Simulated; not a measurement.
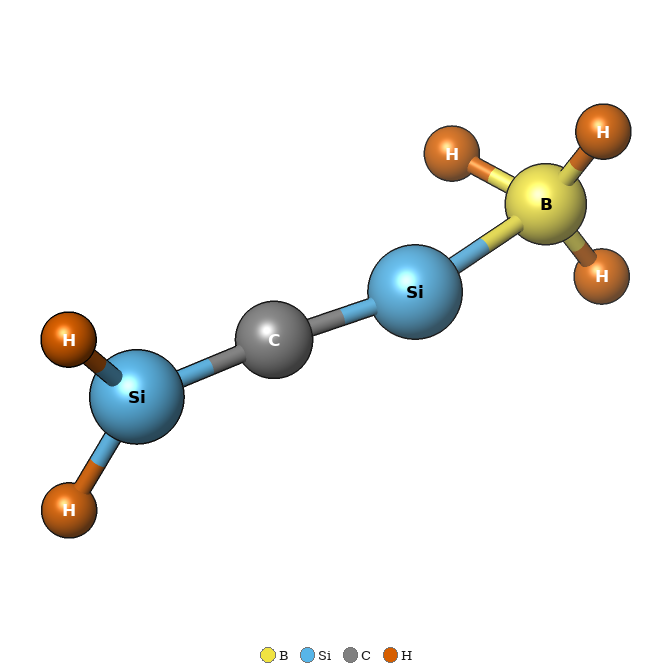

The computed structure is the end point of a PBE-D4/def2-SVP optimisation. No frequency run is at hand to confirm it as a minimum. Method: RKS PBE-D4/def2-SVP.

> What is the dispersion correction?

−20.0 kJ/mol.

> What is the dipole moment?

3.86 D.

Cost: the run behind this (9 atoms in its input) needed 15 s of wall time on 2 threads of Arm Neoverse V2. The host was shared with other jobs. The program was a development build.
